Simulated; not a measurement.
**CrGe2N4 monolayer in a perpendicular field**

Wanted: the out-of-plane response of the CrGe2N4 monolayer. A positive field points along +c.

Main program and level: unnamed code; plane-wave DFT, PBE-D3(BJ), built-in PAW (set soft_1); PAW set soft_1.

### 1. The structure

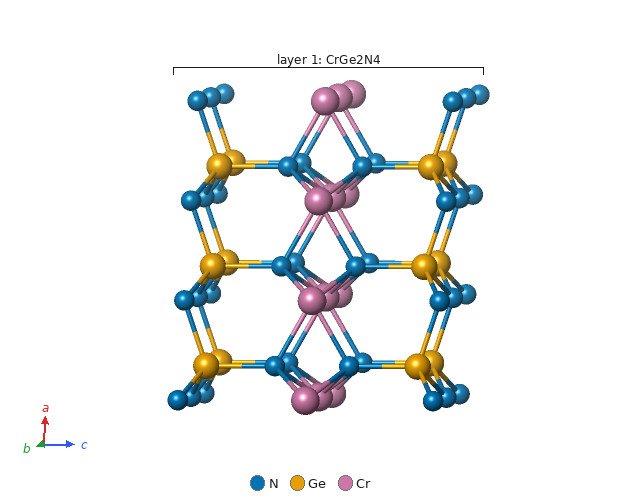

Start, viewed from the side, with the c axis across the page; nitrogen blue, germanium orange, chromium pink. 3×2×1 cells are drawn. Bonds to atoms that aren't drawn are left out. Some periodic images of atoms are drawn too.

The cell holds 7 atoms: 4 N, 2 Ge and 1 Cr. Cell: a = 3.020 Å, b = 3.020 Å, c = 44.756 Å, α = 90.0°, β = 90.0°, γ = 120.0°. Vacuum lies along c.

Structure file:

```xyz
7
Lattice="3.0200 0.0000 0.0000 -1.5100 2.6154 0.0000 0.0000 0.0000 44.7555" Properties=species:S:1:pos:R:3
N     0.0000    0.0000   18.9500
Ge    0.0000    1.7436   19.5378
N     0.0000    1.7436   21.3778
Cr    0.0000    0.0000   22.3778
N     0.0000    1.7436   23.3778
Ge    0.0000    1.7436   25.2178
N     0.0000    0.0000   25.8055
```

### 2. Relaxing the slab

The starting cell is a guess, so the in-plane lattice and the atoms are relaxed first, with the slab cut off from its images along the normal.

Contents of input.yaml:

```yaml
crystal:
  lattice:
    - [3.02, 0.0, 0.0]
    - [-1.51, 2.6153967194, 0.0]
    - [0.0, 0.0, 44.7555282501]
  atoms:
    - { symbol: "N", position: [0.0, 0.0, 0.4234113805] }
    - { symbol: Ge, position: [0.3333333333, 0.6666666667, 0.4365441519] }
    - { symbol: "N", position: [0.3333333333, 0.6666666667, 0.4776563915] }
    - { symbol: Cr, position: [0.0, 0.0, 0.5], spin: 1.0 }
    - { symbol: "N", position: [0.3333333333, 0.6666666667, 0.5223436085] }
    - { symbol: Ge, position: [0.3333333333, 0.6666666667, 0.5634558481] }
    - { symbol: "N", position: [0.0, 0.0, 0.5765886195] }
  periodic: [true, true, false]
magnetization:
  spin_polarized: true
kpoints:
  mp_grid: { grid: [12, 12, 1] }
hamiltonian:
  xc: pbe
  dispersion: d3bj
  pseudopotentials: { kind: paw, paw: { folder: soft_1 } }
scf:
  occupations: { method: fermi_dirac, width: 0.05 }
  convergence: { dr2_threshold: 1.0e-09 }
relax:
  f_tol: 0.004
  max_steps: 90
  cell: {}
output:
  write_potential: true
  write_density: true
  volumetric_format: npy
```

The run is started by

```sh
$ dft run input.yaml --threads 4 --pin off --max-ram 6144MiB --backend cpu --events-out ev --progress --plain --runs-dir out
```

Numbers of over 12 decimals in the logs are rounded to 6 here.

The program printed:

```text
Warning: relax.cell: scf.convergence.dr2_threshold = 1e-9 eV is looser than the 2.46384455509e-10 eV advised for a relaxation that steers and ends on the stress (1e-10 eV for each atom of the cell: 7, times the square of relax.cell.stress_2d_tol = 0.05 N/m over 16.9 Å (the atoms' height at the walk's start and 5 Å past either face), 2.966e-2 GPa, over a crystal's default 0.05). What an SCF threshold leaves in a stress goes as its square root, and in the free energy as the threshold itself, and one threshold admits the most on a small cell: [figures from the program's tests cut] Set scf.convergence.dr2_threshold to 2.46384455509e-10 eV or tighter. [rest of the remark cut]
Engine: dft, x86_64-unknown-linux-gnu
Pseudopotentials: kind: paw
Pseudopotential: N, paw, valence charge 5, recommended cutoff 420 eV (normal), soft_1/N.paw
Pseudopotential: Ge, paw, valence charge 14, recommended cutoff 420 eV (normal), soft_1/Ge.paw
Pseudopotential: Cr, paw, valence charge 14, recommended cutoff 420 eV (normal), soft_1/Cr.paw
Functional definition: PBE
  parameter kappa = 0.804
  parameter beta = 0.066725
  exchange = pbe_x(kappa = kappa, mu = beta*pi^2/3)
  correlation = pbe_c(beta = beta)
Crystal: 7 atoms, lattice volume = 353.501 Å³
Basis set: ecut = 420 eV, 6785 PW (Γ), exchange–correlation on 48×48×600 points (8 copies of the dense FFT grid, shifted against one another)
Bands: 39, of which v1, the nominal top of the filled ones, is band 31 counted from 1 (30 counted from 0)
Symmetry: 12 space group operations
Space group: P-6m2 (ITA 187), of the structure as read, at distance tolerance 7.1e-5 Å
Magnetic group: BNS 187.209 (UNI 1439), of the structure as read, at distance tolerance 7.1e-5 Å
k-points: 19 of 144 (time reversal used)
Non-local potential: N, projectors of the file, l = 0: 2, l = 1: 2, l = 2: 1
Non-local potential: Ge, projectors of the file, l = 0: 2, l = 1: 2, l = 2: 3, l = 3: 1
Non-local potential: Cr, projectors of the file, l = 0: 3, l = 1: 2, l = 2: 3, l = 3: 1
PAW form: soft (Blöchl's): semilocal exchange-correlation on the pseudo side does not see the compensation charge
PAW one-centre angular grid: N, 110 points (default); XC on 64 Gauss nodes
PAW one-centre angular grid: Ge, 590 points (default); XC on 64 Gauss nodes
PAW one-centre angular grid: Cr, 590 points (default); XC on 64 Gauss nodes
Initial density: superposition of atomic densities (neutral atoms: chi_scale 0, normalization atom)
Starting moments: Σ|m| = 1 μB on 1 of 7 sites
Initial wavefunctions: pseudopotential atomic-orbital guess
Functional: x = pbe(κ = 0.804, μ = 0.219515), c = pbe(β = 0.066725)
SCF iter   1: F=—  HF=-13513.724322 eV  |F-HF|=—  |Δ(HF+E_count)|=         —  Δρ=5.50e-2 (↑5.50e-2 ↓5.03e-2)  dr2=4.22e1  dr2_m=1.28e-1  M=0.521 μB ∫|m|=0.715 μB  β_m=0.30  ethr=3.10e-3  ⟨swp⟩=14.9  Hψ=10095  notcnv=0
Mixer restart at iter 1: flushing history
preconditioner: auto → Resta (q_TF=auto, 2.041 Å⁻¹)  ε∞=1.7  [insulator: Δε(μ)=0.129 eV  Ē_g=17.402 eV  σ=0.050 eV  W_gap=0.57  n_scr=28 (ndim 8)  ℏωp=14.5 eV  f_vac=0.767  D(μ)=1.01/eV (n_scr^D=10)  ε∞_Penn≈1.7  vacuum switching on, ρ_ref=2.2e-2 e/Å³]
spin=Collinear: Resta preconditioning applied to the charge; magnetization (m = ρ↑ − ρ↓) channel mixes plain (no charge-response kernel on spin).
SCF iter   2: F=—  HF=-13505.280927 eV  |F-HF|=—  |Δ(HF+E_count)|=    8.44e0  Δρ=1.48e-2 (↑1.48e-2 ↓1.39e-2)  dr2=2.32e0  dr2_m=5.53e-2  M=0.619 μB ∫|m|=0.885 μB  β_m=0.31  ethr=3.10e-3  ⟨swp⟩=5.3  Hψ=4425  notcnv=0  defer=74
SCF iter   3: F=—  HF=-13504.915055 eV  |F-HF|=—  |Δ(HF+E_count)|=   3.66e-1  Δρ=9.45e-3 (↑9.45e-3 ↓8.64e-3)  dr2=5.63e-1  dr2_m=2.62e-2  M=0.568 μB ∫|m|=0.843 μB  β_m=0.43  ethr=3.10e-3  ⟨swp⟩=3.6  Hψ=3247  notcnv=0  defer=74
SCF iter   4: F=—  HF=-13504.847052 eV  |F-HF|=—  |Δ(HF+E_count)|=   6.80e-2  Δρ=4.06e-3 (↑4.06e-3 ↓3.93e-3)  dr2=1.13e-1  dr2_m=7.02e-3  M=0.556 μB ∫|m|=0.819 μB  β_m=0.52  ethr=9.08e-4  ⟨swp⟩=3.5  Hψ=3029  notcnv=0  defer=72
SCF iter   5: F=—  HF=-13504.879953 eV  |F-HF|=—  |Δ(HF+E_count)|=         —  Δρ=2.23e-3 (↑1.92e-3 ↓2.23e-3)  dr2=4.32e-2  dr2_m=9.49e-3  M=0.490 μB ∫|m|=0.701 μB  β_m=0.52  ethr=1.82e-4  ⟨swp⟩=4.3  Hψ=3427  notcnv=0  defer=72
SCF iter   6: F=—  HF=-13504.878335 eV  |F-HF|=—  |Δ(HF+E_count)|=   1.62e-3  Δρ=1.44e-3 (↑1.44e-3 ↓1.10e-3)  dr2=2.55e-2  dr2_m=2.00e-3  M=0.496 μB ∫|m|=0.697 μB  β_m=0.47  ethr=6.96e-5  ⟨swp⟩=4.0  Hψ=3391  notcnv=0  defer=68
SCF iter   7: F=—  HF=-13504.873794 eV  |F-HF|=—  |Δ(HF+E_count)|=   4.54e-3  Δρ=7.01e-4 (↑7.01e-4 ↓6.22e-4)  dr2=3.20e-4  dr2_m=1.32e-3  M=0.491 μB ∫|m|=0.685 μB  β_m=0.69  ethr=4.10e-5  ⟨swp⟩=2.5  Hψ=2155  notcnv=0  defer=68
SCF iter   8: F=—  HF=-13504.873920 eV  |F-HF|=—  |Δ(HF+E_count)|=   1.26e-4  Δρ=3.60e-4 (↑3.60e-4 ↓2.62e-4)  dr2=5.90e-5  dr2_m=2.97e-4  M=0.486 μB ∫|m|=0.668 μB  β_m=0.64  ethr=5.17e-7  ⟨swp⟩=3.8  Hψ=3608  notcnv=0  defer=68
SCF iter   9: F=—  HF=-13504.873868 eV  |F-HF|=—  |Δ(HF+E_count)|=   5.22e-5  Δρ=1.18e-4 (↑1.18e-4 ↓8.19e-5)  dr2=1.23e-5  dr2_m=3.05e-5  M=0.484 μB ∫|m|=0.660 μB  β_m=0.81  ethr=9.52e-8  ⟨swp⟩=2.9  Hψ=3112  notcnv=0  defer=68
SCF iter  10: F=—  HF=-13504.873883 eV  |F-HF|=—  |Δ(HF+E_count)|=   1.48e-5  Δρ=2.29e-5 (↑2.29e-5 ↓1.15e-5)  dr2=2.09e-6  dr2_m=5.21e-7  M=0.483 μB ∫|m|=0.655 μB  β_m=0.79  ethr=1.98e-8  ⟨swp⟩=3.8  Hψ=3406  notcnv=0  defer=68
SCF iter  11: F=—  HF=-13504.873882 eV  |F-HF|=—  |Δ(HF+E_count)|=   6.89e-7  Δρ=4.57e-6 (↑4.57e-6 ↓4.37e-6)  dr2=1.95e-7  dr2_m=2.87e-8  M=0.483 μB ∫|m|=0.654 μB  β_m=0.90  ethr=3.37e-9  ⟨swp⟩=3.0  Hψ=3017  notcnv=0  defer=68
SCF iter  12: F=—  HF=-13504.873882 eV  |F-HF|=—  |Δ(HF+E_count)|=   6.92e-8  Δρ=5.33e-6 (↑5.33e-6 ↓2.30e-6)  dr2=1.52e-7  dr2_m=2.44e-8  M=0.483 μB ∫|m|=0.654 μB  β_m=0.83  ethr=3.14e-10  ⟨swp⟩=3.5  Hψ=3283  notcnv=0  defer=68
SCF iter  13: F=—  HF=-13504.873882 eV  |F-HF|=—  |Δ(HF+E_count)|=   1.38e-8  Δρ=1.94e-6 (↑1.94e-6 ↓1.26e-6)  dr2=2.36e-8  dr2_m=5.13e-9  M=0.483 μB ∫|m|=0.654 μB  β_m=0.79  ethr=2.46e-10  ⟨swp⟩=3.1  Hψ=2574  notcnv=0  defer=68
SCF iter  14: F=—  HF=-13504.873882 eV  |F-HF|=—  |Δ(HF+E_count)|=   3.90e-9  Δρ=4.54e-7 (↑4.54e-7 ↓4.34e-7)  dr2=1.65e-9  dr2_m=2.66e-10  M=0.482 μB ∫|m|=0.654 μB  β_m=0.81  ethr=3.81e-11  ⟨swp⟩=3.1  Hψ=2914  notcnv=0  defer=68
SCF iter  15: F=—  HF=-13504.873882 eV  |F-HF|=—  |Δ(HF+E_count)|=  3.55e-10  Δρ=2.28e-7 (↑2.28e-7 ↓1.39e-7)  dr2=3.40e-10  dr2_m=4.92e-11  M=0.482 μB ∫|m|=0.654 μB  β_m=0.84  ethr=2.67e-12  ⟨swp⟩=3.2  Hψ=2999  notcnv=0  defer=68
[...]
relax step   7: F+E_penalty+E_count = -13505.45853996 eV  Δ(F+E_penalty+E_count) = -1.060e-4 eV  max|allowed force component| = 9.872e-4 eV/Å  Δτ_max = 0.0006 Å  P = +0.010 N/m  Ω = 335.312 Å³  energy of the carried Pulay correction = +8.891e-5 eV  fix = [c, alpha, beta]  reactions: c +0.000 N/m  (9 SCF iters, accepted)
iter 1 solved again at ethr=2.23e-7 eV; its pass at ethr=3.10e-3 eV (dr2=1.38e-4 eV) is discarded
SCF iter   1: F=—  HF=-13505.458480 eV  |F-HF|=—  |Δ(HF+E_count)|=         —  Δρ=1.01e-6 (↑1.01e-6 ↓1.01e-6)  dr2=8.45e-9  dr2_m=4.69e-13  M=-0.000 μB ∫|m|=0.000 μB  β_m=0.65  ethr=2.23e-7  ⟨swp⟩=6.2  Hψ=16256  notcnv=0
eigensolver tolerance schedule: the retry pair's looser diagonalisation over-reported the residual by 16349.57 of it (diagonalisation noise at an unbounded share of the residual, at the tolerance the schedule requests for it); recorded, not acted on — ethr = c·dr2/N_el stays at c = 1.0e-1
spin=Collinear: Resta preconditioning applied to the charge; magnetization (m = ρ↑ − ρ↓) channel mixes plain (no charge-response kernel on spin).
SCF iter   2: F=—  HF=-13505.458447 eV  |F-HF|=—  |Δ(HF+E_count)|=   3.29e-5  Δρ=7.35e-7 (↑7.31e-7 ↓7.35e-7)  dr2=7.09e-9  dr2_m=1.68e-13  M=-0.000 μB ∫|m|=0.000 μB  β_m=0.30  ethr=1.36e-11  ⟨swp⟩=6.5  Hψ=6230  notcnv=0
SCF iter   3: F=—  HF=-13505.458447 eV  |F-HF|=—  |Δ(HF+E_count)|=   4.42e-9  Δρ=4.17e-7 (↑4.16e-7 ↓4.17e-7)  dr2=1.03e-9  dr2_m=2.06e-13  M=-0.000 μB ∫|m|=0.000 μB  β_m=0.65  ethr=1.14e-11  ⟨swp⟩=2.2  Hψ=2542  notcnv=0
SCF iter   4: F=—  HF=-13505.458447 eV  |F-HF|=—  |Δ(HF+E_count)|=  8.37e-11  Δρ=2.36e-7 (↑2.34e-7 ↓2.36e-7)  dr2=1.31e-9  dr2_m=7.80e-14  M=-0.000 μB ∫|m|=0.000 μB  β_m=0.54  ethr=1.66e-12  ⟨swp⟩=3.1  Hψ=3217  notcnv=0
SCF iter   5: F=—  HF=-13505.458447 eV  |F-HF|=—  |Δ(HF+E_count)|=  3.64e-11  Δρ=1.19e-7 (↑1.16e-7 ↓1.19e-7)  dr2=1.18e-10  dr2_m=5.09e-14  M=-0.000 μB ∫|m|=0.000 μB  β_m=0.57  ethr=1.66e-12  ⟨swp⟩=3.2  Hψ=2495  notcnv=0
SCF iter   6: F=—  HF=-13505.458447 eV  |F-HF|=—  |Δ(HF+E_count)|=  1.93e-10  Δρ=5.79e-8 (↑5.79e-8 ↓5.62e-8)  dr2=5.06e-11  dr2_m=1.75e-14  M=-0.000 μB ∫|m|=0.000 μB  β_m=0.55  ethr=1.00e-12  ⟨swp⟩=3.5  Hψ=2942  notcnv=0
SCF iter   7: F=-13505.458447 eV  HF=-13505.458447 eV  |F-HF|=8.57e-10  |Δ(HF+E_count)|=  1.47e-10  Δρ=2.14e-7 (↑2.12e-7 ↓2.14e-7)  dr2=9.03e-10  dr2_m=6.59e-15  M=-0.000 μB ∫|m|=0.000 μB  ethr=1.00e-12  ⟨swp⟩=11.7  Hψ=9899  notcnv=0
the starting moments were not kept: the SCF closed with an absolute magnetisation of 1.3e-7 μB, where they sum to 1 μB in size (1 site). That is at most 0.1 of that sum. Measured as dr2_m measures the in/out step, that magnetisation stands 5.6e-15 eV from none, at or under the dr2_threshold of 1.0e-9 eV: it is no larger than a step whose dr2_m would equal this threshold.
SCF 8 converged in 7 iterations: F = -13505.458447 eV  dr2 = 9.03e-10
relax step   8: F+E_penalty+E_count = -13505.45844687 eV  Δ(F+E_penalty+E_count) = +9.309e-5 eV  max|allowed force component| = 9.778e-4 eV/Å  Δτ_max = 0.0000 Å  P = +0.009 N/m  Ω = 335.312 Å³  fix = [c, alpha, beta]  reactions: c +0.000 N/m  stress off target by 8.96e-3 N/m on what of the cell is left free  SCF on the basis re-selected at this cell (its energy is not comparable with the rows above)  (7 SCF iters)
basis re-selected at this cell: Δ(F+E_penalty+E_count) = +9.309e-5 eV, ΔP = -0.001 N/m vs the last step (what re-selecting the basis moved, of the pressure what is left beyond the Pulay correction that the steps carried, after the strain that the cell walked since its last selection, with what the two solves' SCF thresholds leave and, on support functions, any second-order correction that the steps lacked; it is no m [...]
WARN: The output density's exchange-correlation potential varies sharply where the density is thin. Do not read a vacuum level from v_tot or v_xc, or from such a field of the output density. On a cell that repeats whose density bears no net charge and no dipole along the vacuum's axis use v_es (v_loc + v_h of the components); under efield.dipole_correction with no amplitude use v_es + v_field, which holds any externa [...]
SCF converged after 7 iterations
Magnetization: -0.0000 μB (31.0000 up, 31.0000 down)
Absolute magnetization: 0.0000 μB (∫|ρ↑−ρ↓|, with the PAW one-centre terms)
Spin contamination: 0.0000 ħ² per cell (⟨S²⟩ above its minimum at these occupations)
Per-site moments (μB) at R_I (Å): [(-1.5901957604768933e-9, 0.753760), (6.966356114658147e-10, 0.753760), (-2.8109545144536937e-8, 0.774820), (3.979490301017505e-8, 0.839420), (-2.810954540184472e-8, 0.774820), (6.966356672190268e-10, 0.753760), (-1.5901958241296532e-9, 0.753760)]
Free energy (F): -13505.458447 eV
Harris-Foulkes:  -13505.458447 eV  (|F-HF|=8.57e-10)
Internal energy: -13505.456321 eV  (E = F + TS)
E sigma→0 (E₀):  -13505.457384 eV
Entropy (-TS):   -0.002126 eV (-0.304 meV/atom)
Fermi energy:    -5.735709 eV
--- Per-component energies (eV) ---
  E_band       = -1515.306622
  E_kinetic    = 999.988164
  E_local      = -387757.444715  (includes V_loc(G=0)·N_el)
  E_nonlocal   = 627.553710
  E_hartree    = 193069.364411
  E_xc         = -495.113454
  E_vxc        = -577.106573  (∫ρ·V_xc dr)
  E_paw        = -5765.148914  (= ΣΔE_a)
  E_vpaw       = -947.026718  (= ΣTr[D̂ρ^β])
  E_aug_tail   = 0.004282  (compensation charges beyond the density's cutoff)
  E_ewald      = 185816.843960
  E_disp       = -1.503765  (pairwise vdW)
  E_smearing   = -0.002126  (= −TS)
  E_closure    = -0.000000  (closes the sum)
  Σ components = -13505.458447   (vs F -13505.458447, Δ=0.00e0)
--- Forces (eV/Å), atoms counted from 1 ---
  atom   1  N     -0.00000000    -0.00000000    -0.00067041
  atom   2  Ge     0.00000000     0.00000000     0.00025854
  atom   3  N      0.00000000    -0.00000000    -0.00097781
  atom   4  Cr    -0.00000000    -0.00000000    -0.00000000
  atom   5  N     -0.00000000    -0.00000000     0.00097781
  atom   6  Ge     0.00000000     0.00000000    -0.00025854
  atom   7  N     -0.00000000    -0.00000000     0.00067041
  max |Σ_I F_I| component: 5.13e-16 eV/Å
--- 2D stress c σ (N/m, compression-positive) ---
        0.008959       0.000000       0.000000
        0.000000       0.008959      -0.000000
        0.000000      -0.000000       0.000000
  P = ½ c Tr σ = 0.0090 N/m
--- Band table (eV; the first three rows and the last of 38) ---
  k-point 0 ↑: bands = [... 27 lower, -7.9814, -7.9814, -7.3663, -5.8713, -3.9374, -3.9374, -3.6517, -3.6517, ... 4 higher]
  k-point 1 ↑: bands = [... 27 lower, -8.1928, -8.0893, -7.2316, -5.8798, -4.1122, -3.9662, -3.8208, -3.7396, ... 4 higher]
  k-point 2 ↑: bands = [... 27 lower, -8.5059, -8.3639, -7.2768, -6.1293, -4.2515, -4.2211, -3.9803, -3.5386, ... 4 higher]
  k-point 18 ↓: bands = [... 27 lower, -9.3644, -8.1433, -7.6603, -6.5783, -5.6475, -4.3664, -3.6025, -3.4082, ... 4 higher]
  the weakly bound empty levels are not read free of the cell's end (no_gap_told)
--- Relaxed structure (6 steps of the walk, 6 accepted, 2 SCFs on fresh bases) ---
  F+E_penalty+E_count = -13505.45844687 eV   max|allowed force component| = 9.778e-4 eV/Å   (the final SCF, on the basis selected at the relaxed cell)
  cell:  # Å, volume = 335.3121 Å³
    - [2.941277, 0.0, 0]
    - [-1.470639, 2.547221, 0]
    - [0, 0, 44.7555282501]
  atoms:
    - { symbol: N, position: [9.700966076054717e-18, -5.310242864699118e-17, 0.417900] }
    - { symbol: Ge, position: [0.333333, 0.666667, 0.432977] }
    - { symbol: N, position: [0.333333, 0.666667, 0.474946] }
    - { symbol: Cr, position: [1.057355261855499e-17, -5.1357255561990646e-17, 0.5] }
    - { symbol: N, position: [0.333333, 0.666667, 0.525054] }
    - { symbol: Ge, position: [0.333333, 0.666667, 0.567023] }
    - { symbol: N, position: [1.1446139161055257e-17, -4.96120824769901e-17, 0.582100] }
```

It took 3.5 min on 4 threads of Intel Xeon Platinum 8259CL at 2.50GHz (Skylake/Cascade Lake), shared host; peak memory 1 GiB.

The steps of the relaxation:

| step | energy less that of the first step (eV) | largest force component (eV/Å) | volume (Å³) |
| --- | --- | --- | --- |
| 1 | 0.0000 | 1.8413 | 353.50 |
| 2 | -0.5616 | 0.3478 | 339.46 |
| 3 | -0.5911 | 0.0969 | 335.05 |
| 4 | -0.5912 | 0.0526 | 335.45 |
| 5 | -0.5913 | 0.0038 | 335.49 |
| 6* | -0.5846 | 0.0033 | 335.49 |
| 7 | -0.5847 | 0.0010 | 335.31 |
| 8* | -0.5846 | 0.0010 | 335.31 |

Relaxation steps marked * repeat the geometry before them on a plane-wave basis chosen anew for their cell, so energy and pressure can jump there.

Forces are held to the 12 operations that the run works with; a distortion that breaks them can't arise in this run.

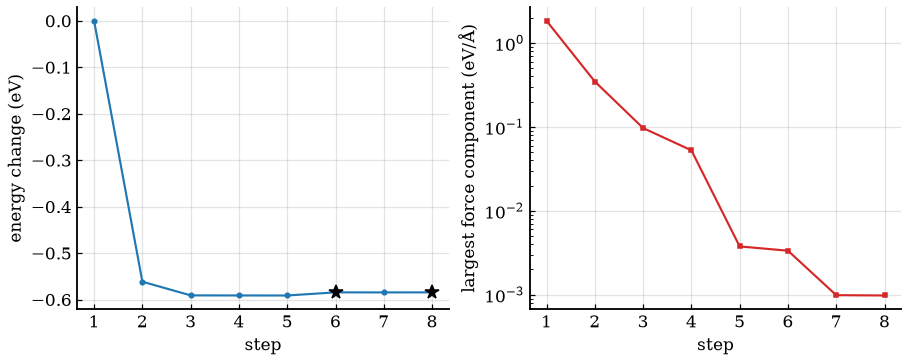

Energy and largest force along the relaxation. Stars mark steps on a basis chosen anew.

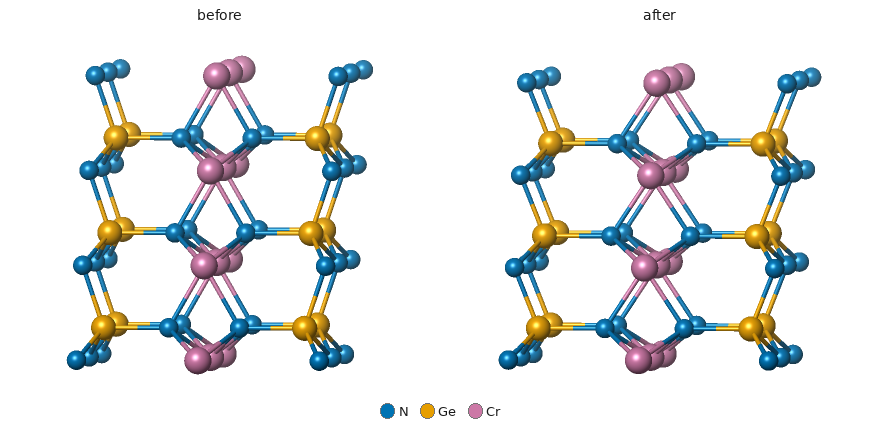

The structure before and after the relaxation, drawn at the same scale. Bonds to atoms that aren't drawn are left out.

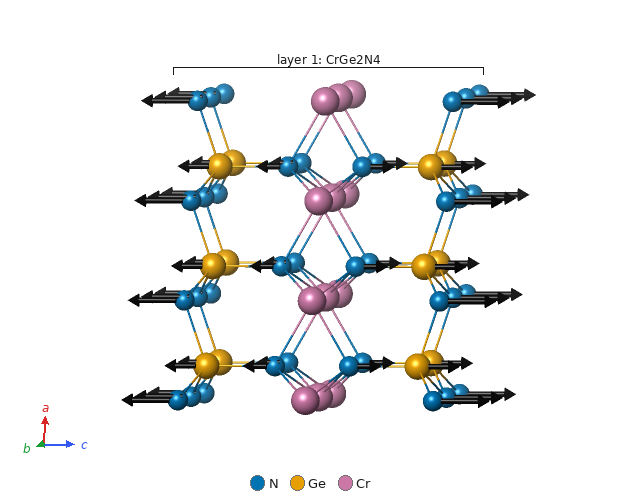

Displacements in the relaxation, exaggerated, measured against the changing cell; the longest in the cell stands for 0.25 Å. Bonds to atoms that aren't drawn are left out. 3×2×1 cells are drawn. Some periodic images of atoms are drawn too.

```
cell as run  before  after  change
      a (Å)   3.020  2.941  -2.6 %
      b (Å)   3.020  2.941  -2.6 %
```

The atoms that moved most (Å, along periodic axes as changes of fractional coordinates times the final cell, across vacuum about the mean position):

| atom | dx | dy | dz | length |
| --- | --- | --- | --- | --- |
| N1 | 0.000 | 0.000 | -0.247 | 0.247 |
| N7 | 0.000 | 0.000 | 0.247 | 0.247 |
| Ge2 | 0.000 | 0.000 | -0.160 | 0.160 |
| Ge6 | 0.000 | 0.000 | 0.160 | 0.160 |
| N5 | 0.000 | 0.000 | 0.121 | 0.121 |
| N3 | 0.000 | 0.000 | -0.121 | 0.121 |

Final coordinates:

```cif
data_structure
_symmetry_space_group_name_H-M 'P 1'
_symmetry_Int_Tables_number 1
_cell_length_a 2.9413
_cell_length_b 2.9413
_cell_length_c 44.7555
_cell_angle_alpha 90.000
_cell_angle_beta 90.000
_cell_angle_gamma 120.000
_cell_volume 335.31
loop_
_atom_site_label
_atom_site_type_symbol
_atom_site_fract_x
_atom_site_fract_y
_atom_site_fract_z
_atom_site_occupancy
N1 N 0.00000 0.00000 0.41790 1
Ge2 Ge 0.33333 0.66667 0.43298 1
N3 N 0.33333 0.66667 0.47495 1
Cr4 Cr 0.00000 0.00000 0.50000 1
N5 N 0.33333 0.66667 0.52505 1
Ge6 Ge 0.33333 0.66667 0.56702 1
N7 N 0.00000 0.00000 0.58210 1
```

This step gave:

```
energy at zero smearing : -13505.4574 eV
```

The lattice constant a goes from 3.020 to 2.941 Å.

(Part 1 of 2 ends here.)

[Logs are printed without paths, hosts, clocks, repeated set-up lines and the standing remarks that a program may print on its own settings, such as how far it seeks lower states.]

[Hosts, paths, dates, database ids (printed as entryN), source tags and the programs' standing remarks are cut or masked in the printed files.]

[Maps of the electrostatic potential energy from the program leave out the sawtooth potential of an applied field or a dipole correction, so their vacuum need not be flat; planar profiles and work functions include it.]
